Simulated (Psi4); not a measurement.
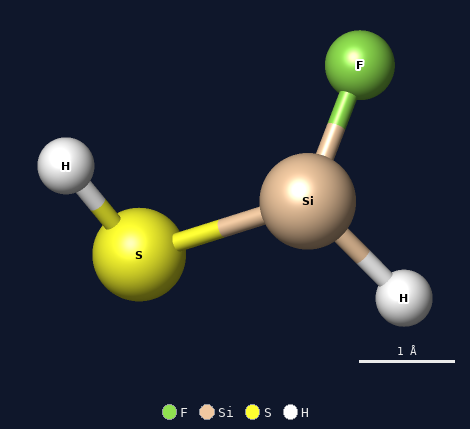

Figure 1. The input geometry (ball-and-stick view, seen on its broad side).

## Single-point calculation, with input and output: SiH2SF

- system: SiH2SF, multiplicity 2
- method: CASSCF/cc-pVDZ, ROHF (Psi4 1.11)

The geometry comes from this level: PBE0-D4/def2-TZVP.

### Input file (calc.in)
```
memory 1600 mb

molecule geom {
  0 2
  F     -1.242300    -0.527200     1.134200
  Si    -0.629400    -0.168000    -0.303300
  S      1.400700     0.438500    -0.191800
  H     -0.621800    -1.416500    -1.115500
  H      1.142700     1.599500     0.435000
  units angstrom
  symmetry c1
}

set {
  basis               cc-pVDZ
  reference           rohf
  puream              true
  scf_type            df
  restricted_docc     [19]
  active              [3]
  mcscf_type          df
  mcscf_maxiter       80
  mcscf_r_convergence 0.0001
  mcscf_e_convergence 1e-06
  nat_orbs            true
  maxiter             100
}

e, wfn = energy('casscf', return_wfn=True)
```

Machine: 1 thread of Intel Xeon @ 2.50GHz (Skylake/Cascade Lake), 160 GiB of memory available, shared host.

Run as:
```bash
psi4 calc.in calc.out -n 1
```

### Log
```
Psi4 1.11 release

   => Loading Basis Set <=

    Name: CC-PVDZ
    Role: ORBITAL
    Keyword: BASIS

         ---------------------------------------------------------
                                   SCF
                             ROHF Reference
                        1 Threads,   1525 MiB Core
         ---------------------------------------------------------

  ==> Geometry <==

    Molecular point group: c1
    Full point group: C1

    Geometry (in Angstrom), charge = 0, multiplicity = 2:

       Center              X                  Y                   Z               Mass
    ------------   -----------------  -----------------  -----------------  -----------------
         F           -1.292913981266    -0.520877404589     1.057071991713    18.998403162730
         SI          -0.680013981266    -0.161677404589    -0.380428008287    27.976926534650
         S            1.350086018734     0.444822595411    -0.268928008287    31.972071174400
         H           -0.672413981266    -1.410177404589    -1.192628008287     1.007825032230
         H            1.092086018734     1.605822595411     0.357871991713     1.007825032230

  Running in c1 symmetry.

  Rotational constants: A =      0.75549  B =      0.12863  C =      0.11404 [cm^-1]
  Rotational constants: A =  22648.87382  B =   3856.10209  C =   3418.85291 [MHz]
  Nuclear repulsion =  142.484404698713689

  Charge       = 0
  Multiplicity = 2
  Electrons    = 41
  Nalpha       = 21
  Nbeta        = 20

  ==> Algorithm <==

  SCF Algorithm Type is DF.
  DIIS enabled.
  MOM disabled.
  Fractional occupation disabled.
  Guess Type is SAD.
  Energy threshold   = 1.00e-08
  Density threshold  = 1.00e-08
  Integral threshold = 1.00e-12

  ==> Primary Basis <==

  Basis Set: CC-PVDZ
    Blend: CC-PVDZ
    Number of shells: 28
    Number of basis functions: 60
    Number of Cartesian functions: 63
    Spherical Harmonics?: true
    Max angular momentum: 2

   => Loading Basis Set <=

    Name: (CC-PVDZ AUX)
    Role: JKFIT
    Keyword: DF_BASIS_SCF

  ==> Integral Setup <==

  DFHelper Memory: AOs need 0.011 GiB; user supplied 1.118 GiB.
  SCF_SUBTYPE=INCORE selected. In-core MEM_DF algorithm will be used.
  Using in-core AOs.

  ==> MemDFJK: Density-Fitted J/K Matrices <==

    J tasked:                   Yes
    K tasked:                   Yes
    wK tasked:                   No
    Memory [MiB]:              1144
    Algorithm:                 Core
    Schwarz Cutoff:           1E-12
    Mask sparsity (%):       0.0000
    Fitting Condition:        1E-10

   => Auxiliary Basis Set <=

  Basis Set: (CC-PVDZ AUX)
    Blend: CC-PVDZ-JKFIT
    Number of shells: 114
    Number of basis functions: 340
    Number of Cartesian functions: 391
    Spherical Harmonics?: true
    Max angular momentum: 3

  Minimum eigenvalue in the overlap matrix is 1.5694634799E-02.
  Reciprocal condition number of the overlap matrix is 4.4064370453E-03.
    Using symmetric orthogonalization.

  ==> Pre-Iterations <==

  SCF Guess: Superposition of Atomic Densities via on-the-fly atomic UHF (no occupation information).

   -------------------------
    Irrep   Nso     Nmo
   -------------------------
     A         60      60
   -------------------------
    Total      60      60
   -------------------------

  ==> Iterations <==

                           Total Energy        Delta E     RMS |[F,P]|

   @DF-ROHF iter SAD:  -786.48649678551669   -7.86486e+02   0.00000e+00
   @DF-ROHF iter   1:  -787.04922683924542   -5.62730e-01   3.95157e-03 DIIS
   @DF-ROHF iter   2:  -787.09434644491114   -4.51196e-02   2.39152e-03 DIIS
   @DF-ROHF iter   3:  -787.10863169191680   -1.42852e-02   3.88161e-04 DIIS
   @DF-ROHF iter   4:  -787.10976599118817   -1.13430e-03   1.09959e-04 DIIS
   @DF-ROHF iter   5:  -787.10986325742067   -9.72662e-05   2.90432e-05 DIIS
   @DF-ROHF iter   6:  -787.10987047789877   -7.22048e-06   7.35184e-06 DIIS
   @DF-ROHF iter   7:  -787.10987105457161   -5.76673e-07   2.24156e-06 DIIS
   @DF-ROHF iter   8:  -787.10987110899168   -5.44201e-08   5.19267e-07 DIIS
   @DF-ROHF iter   9:  -787.10987111257384   -3.58216e-09   1.47625e-07 DIIS
   @DF-ROHF iter  10:  -787.10987111288500   -3.11161e-10   4.00703e-08 DIIS
   @DF-ROHF iter  11:  -787.10987111290899   -2.39879e-11   1.08528e-08 DIIS
   @DF-ROHF iter  12:  -787.10987111291024   -1.25056e-12   2.61322e-09 DIIS
  Energy and wave function converged.

  ==> Post-Iterations <==

    Orbital Energies [Eh]
    ---------------------

    Doubly Occupied:

       1A    -91.965381     2A    -68.862706     3A    -26.292888
       4A     -8.970797     5A     -6.652413     6A     -6.651332
       7A     -6.649262     8A     -6.204521     9A     -4.311259
      10A     -4.309660    11A     -4.308843    12A     -1.592719
      13A     -0.988363    14A     -0.754769    15A     -0.668365
      16A     -0.663474    17A     -0.618041    18A     -0.532194
      19A     -0.471003    20A     -0.403493

    Singly Occupied:

      21A     -0.152651

    Virtual:

      22A      0.144337    23A      0.156499    24A      0.182737
      25A      0.217855    26A      0.390532    27A      0.396676
      28A      0.435575    29A      0.460033    30A      0.485957
      31A      0.539673    32A      0.546818    33A      0.599266
      34A      0.620141    35A      0.705748    36A      0.716415
      37A      0.786565    38A      0.792357    39A      0.835240
      40A      0.927847    41A      0.959055    42A      1.011519
      43A      1.062670    44A      1.255988    45A      1.320571
      46A      1.546527    47A      1.587522    48A      1.600598
      49A      1.683044    50A      1.697125    51A      1.715100
      52A      1.782978    53A      2.184926    54A      2.334180
      55A      2.566008    56A      3.981449    57A      3.986442
      58A      4.040229    59A      4.049961    60A      4.267728

    Final Occupation by Irrep:
              A
    DOCC [    20 ]
    SOCC [     1 ]
    NA   [    21 ]
    NB   [    20 ]

  @DF-ROHF Final Energy:  -787.10987111291024

   => Energetics <=

    Nuclear Repulsion Energy =            142.4844046987136892
    One-Electron Energy =               -1375.0777052859361902
    Two-Electron Energy =                 445.4834294743123451
    Total Energy =                       -787.1098711129102412

Computation Completed

Properties will be evaluated at   0.000000,   0.000000,   0.000000 [a0]

Properties computed using the SCF density matrix

 Multipole Moments:

 ------------------------------------------------------------------------------------
     Multipole            Electronic (a.u.)      Nuclear  (a.u.)        Total (a.u.)
 ------------------------------------------------------------------------------------

 L = 1.  Multiply by 2.5417464519 to convert [e a0] to [Debye]
 Dipole X            :         -1.7657489            1.6339078           -0.1318412
 Dipole Y            :         -0.2441650            0.6829969            0.4388320
 Dipole Z            :          1.4069539           -1.7951422           -0.3881883
 Magnitude           :                                                    0.6005379

 ------------------------------------------------------------------------------------

	total time  =          1 seconds =       0.02 minutes
  Constructing Basis Sets for MCSCF...

   => Loading Basis Set <=

    Name: (CC-PVDZ AUX)
    Role: JKFIT
    Keyword: DF_BASIS_SCF

         ---------------------------------------------------------
                Multi-Configurational Self-Consistent Field
                            (a 'D E T C I' module)

         ---------------------------------------------------------

Warning: iopen=0,opentype!=closed. Making iopen=1

   ==> Parameters <==

    EX LEVEL       =        3      H0 BLOCKSIZE  =     1000
    VAL EX LEVEL   =        0      H0 GUESS SIZE =     1000
    H0COUPLINGSIZE =        0      H0 COUPLING   =       NO
    MAXITER        =       12      NUM PRINT     =       20
    NUM ROOTS      =        1      ICORE         =        1
    PRINT LVL      =        1      FCI           =      YES
    R CONV         = 1.00e-07      MIXED         =      YES
    E CONV         = 1.00e-06      MIXED4        =      YES
    R4S            =       NO      REPL OTF      =       NO
    DIAG METHOD    =      SEM      FOLLOW ROOT   =        0
    PRECONDITIONER = DAVIDSON      UPDATE        = DAVIDSON
    S              =   0.5000      Ms0           =       NO
    GUESS VECTOR   =  H0BLOCK      OPENTYPE      = HIGHSPIN
    COLLAPSE SIZE  =        1      HD AVG        = EVANGELISTI
    MAX NUM VECS   =       13      REF SYM       =     AUTO
    IOPEN        =      YES

    EX ALLOW       =  1  1  1
    STATE AVERAGE  =  0(1.00)

   ==> CI Orbital and Space information <==

   ------------------------------------
               Space    Total     A
   ------------------------------------
                 Nso       60    60
                 Nmo       60    60
               Ndocc       20    20
               Nsocc        1     1
   ------------------------------------
               MCSCF Spaces
   ------------------------------------
         Frozen DOCC        0     0
     Restricted DOCC       19    19
              Active        3     3
     Restricted UOCC       38    38
         Frozen UOCC        0     0
   ------------------------------------

   ==> Setting up CI strings <==

    There are 3 alpha and 3 beta strings
    The CI space requires 9 (9.00E+00) determinants and 1 blocks

   ==> Setting up DF-MCSCF integrals <==

  DFHelper Memory: AOs need 0.011 GiB; user supplied 1.192 GiB.
  SCF_SUBTYPE=INCORE selected. In-core MEM_DF algorithm will be used.
  Using in-core AOs.

  ==> MemDFJK: Density-Fitted J/K Matrices <==

    J tasked:                   Yes
    K tasked:                   Yes
    wK tasked:                   No
    Memory [MiB]:              1220
    Algorithm:                 Core
    Schwarz Cutoff:           1E-12
    Mask sparsity (%):       0.0000
    Fitting Condition:        1E-10

   => Auxiliary Basis Set <=

  Basis Set: (CC-PVDZ AUX)
    Blend: CC-PVDZ-JKFIT
    Number of shells: 114
    Number of basis functions: 340
    Number of Cartesian functions: 391
    Spherical Harmonics?: true
    Max angular momentum: 3

  DFHelper Memory: AOs need 0.011 GiB; user supplied 1.192 GiB.
  SCF_SUBTYPE=INCORE selected. In-core MEM_DF algorithm will be used.
  Using in-core AOs.

   ==> Starting DF-MCSCF iterations <==

           Iter         Total Energy       Delta E   Orb RMS    CI RMS  NCI NORB
   @DF-MCSCF  1:   -787.110038939525   -1.6783e-04  6.27e-05  2.71e-13    1    1  Initial CI
   @DF-MCSCF  2:   -787.115248323213   -5.2094e-03  8.79e-04  1.41e-08    6    1  TS
   @DF-MCSCF  3:   -787.117124085050   -1.8758e-03  4.27e-04  4.51e-07    5    1  TS
   @DF-MCSCF  4:   -787.117464627788   -3.4054e-04  1.78e-04  4.26e-07    4    1  TS, DIIS
   @DF-MCSCF  5:   -787.117547677676   -8.3050e-05  8.20e-05  7.28e-08    5    1  TS, DIIS
   @DF-MCSCF  6:   -787.117588076872   -4.0399e-05  4.99e-05  2.14e-08    6    1  TS, DIIS
   @DF-MCSCF  7:   -787.117601865435   -1.3789e-05  3.35e-05  6.63e-09    6    1  TS, DIIS
   @DF-MCSCF  8:   -787.117612262326   -1.0397e-05  3.20e-05  1.50e-08    6    1  TS, DIIS
   @DF-MCSCF  9:   -787.117601742028    1.0520e-05  3.08e-05  2.09e-08    6    1  TS, DIIS
   @DF-MCSCF 10:   -787.117563391248    3.8351e-05  2.81e-05  6.10e-14    7    1  TS, DIIS
   @DF-MCSCF 11:   -787.117539511079    2.3880e-05  3.04e-05  7.23e-14    7    1  TS, DIIS
   @DF-MCSCF 12:   -787.117527370446    1.2141e-05  1.65e-05  2.61e-08    6    1  TS, DIIS
   @DF-MCSCF 13:   -787.117527716966   -3.4652e-07  1.72e-05  1.35e-08    6    1  TS, DIIS

          @DF-MCSCF has converged!

   @DF-MCSCF Final Energy: -787.117527716966038

   Computing CI Natural Orbitals

   ==> Starting CI iterations <==

    H0 Block Eigenvalue = -787.11752772

    Simultaneous Expansion Method (Block Davidson Method)
    Using 1 initial trial vectors

     Iter   Root       Total Energy       Delta E      C RMS

   @CI  0:     0   -787.117527716967   -2.0737E+00   2.2597E-13
    Warning: Norm of correction (root 0) is < 1.0E-13
   @CI  1:     0   -787.117527716967   0.0000E+00   3.6706E-14 c

   ==> Energetics <==

    SCF energy =         -787.109871112910241
    Total MCSCF energy = -787.117527716966038

   ==> MCSCF root 0 information <==

    MCSCF Root 0 energy =  -787.117527716966833

   Active Space Natural occupation numbers:

         A   1.988596         A   0.999895         A   0.011509

   The 9 most important determinants:

    *   1   -0.997114  (    0,    0)  20AX 21AA
    *   2   -0.075076  (    2,    2)  21AA 22AX
    *   3   -0.010503  (    1,    2)  20AA 22AX
    *   4   -0.002735  (    1,    1)  20AA 21AB 22AA
    *   5   -0.002063  (    2,    1)  21AX 22AA
    *   6   -0.001368  (    0,    2)  20AA 21AA 22AB
    *   7   -0.001367  (    2,    0)  20AB 21AA 22AA
    *   8    0.000798  (    0,    1)  20AA 21AX
    *   9    0.000195  (    1,    0)  20AX 22AA

Properties will be evaluated at   0.000000,   0.000000,   0.000000 [a0]

Properties computed using the CASSCF density matrix

 Multipole Moments:

 ------------------------------------------------------------------------------------
     Multipole            Electronic (a.u.)      Nuclear  (a.u.)        Total (a.u.)
 ------------------------------------------------------------------------------------

 L = 1.  Multiply by 2.5417464519 to convert [e a0] to [Debye]
 Dipole X            :         -1.7773683            1.6339078           -0.1434605
 Dipole Y            :         -0.2436526            0.6829969            0.4393443
 Dipole Z            :          1.4078452           -1.7951422           -0.3872970
 Magnitude           :                                                    0.6029953

 ------------------------------------------------------------------------------------

    Psi4 run time: 0:00:04.51
```

### Results in brief

```tsv
quantity	value
outcome	converged
total energy	−787.117528 hartree
SCF energy	−787.109871 hartree
CASSCF energy	−787.117528 hartree
correlation energy	−0.007657 hartree
basis functions	60
wall time	6 s
peak memory	0.24 GiB
```

Also noted for this run: active space taken by orbital order; may be a local solution.
